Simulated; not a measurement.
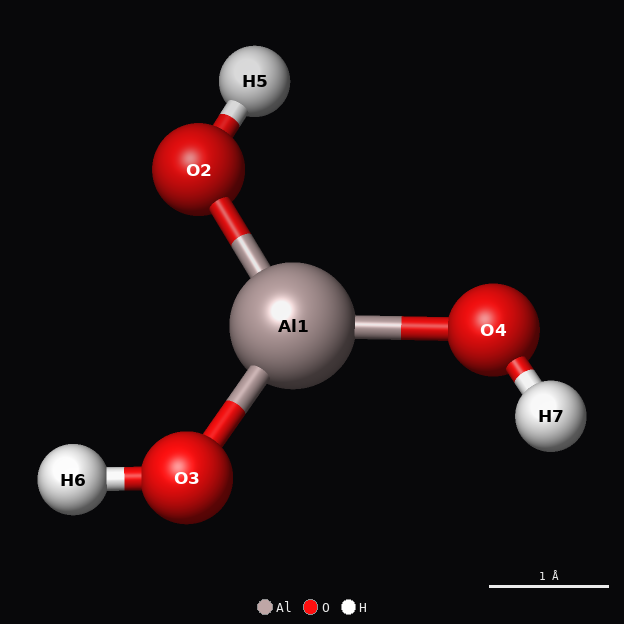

The computed structure is the end point of a PBE0-D4/def2-TZVP optimisation.

Describe the coordination of atom 2.

O2 has 2 neighbours (Al1 at 1.69, H5 at 0.96 Å); the arrangement is bent.

What is the geometry at Al1?

Al1 has 3 neighbours (O2 at 1.69, O3 at 1.69, O4 at 1.69 Å); the arrangement is trigonal planar.

The PBE0-D4/def2-TZVP relaxation behind this (7 atoms in its input) took 4.8 s on 8 threads of Arm Neoverse V2. The host was shared, and the program was a development build.
